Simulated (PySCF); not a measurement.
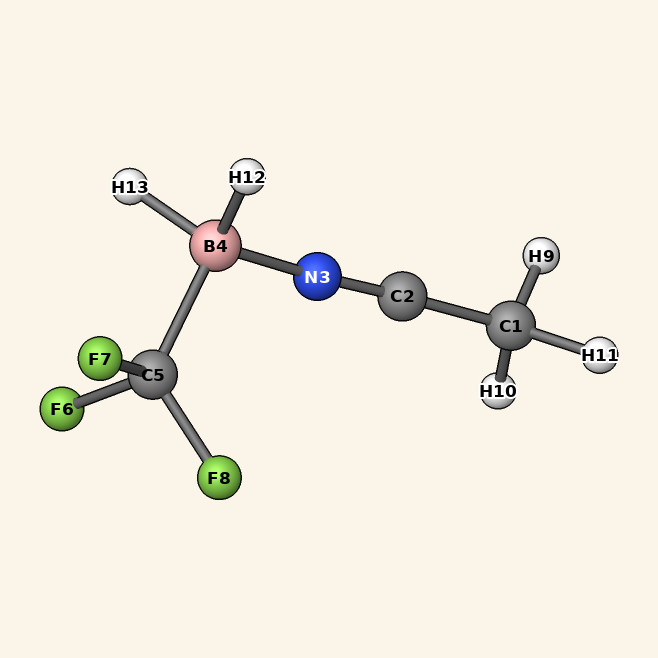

The questions are on isotropic NMR shieldings of the C atoms. Geometry: a frame of a GFN2-xTB molecular-dynamics simulation, not a minimum. Properties computed with GIAO PBE0/pcSseg-1 NMR shielding, non-relativistic, gas phase (PySCF 2.14.0).

Give the isotropic NMR shieldings of the C atoms atom by atom.

```
atom  σ (ppm)
  C1    195.5
  C2     67.7
  C5     32.5
```

Run time: the PBE0/pcSseg-1 NMR shielding run behind this (13 atoms in its input) took 38 s on one thread (processor not recorded).
